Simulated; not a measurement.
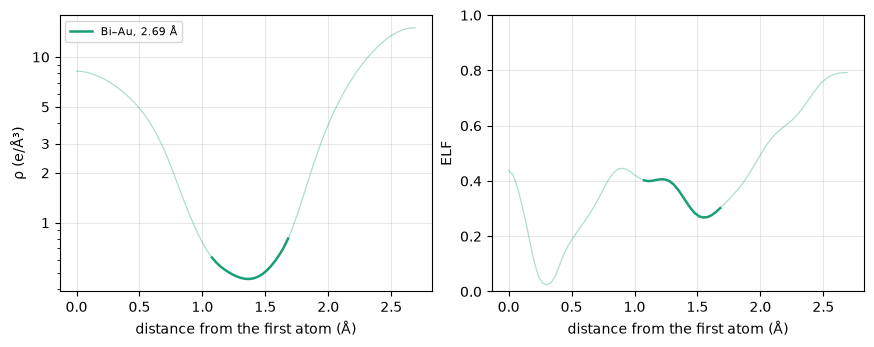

Figure 1: BiAu2. Valence pseudo-density and electron localisation function along straight lines between neighbouring atoms. Thin, pale parts lie inside the atomic spheres.

Space group P6/mmm; a structure generated by program, which may or may not match a known phase; computed without spin polarisation.

These are results of DFT PBE, scalar-relativistic, plane waves, PAW, not measurements.

In a PAW calculation such maps are meaningful between the atoms, not at the nuclei.

Q: What can be read from the curves?

A: Bi–Au (2.69 Å): ρ is about 0.46 e/Å³ halfway; the ELF is about 0.35 at the midpoint; no shared electron pair shows on this line.

Timing: the PBE cell relaxation behind this (9 atoms in its input) needed 3.8 min of wall time on one thread of AMD EPYC 7B13 (Zen 3), with a peak memory of 1.2 GiB. The host was shared with other jobs. The program was a development build.
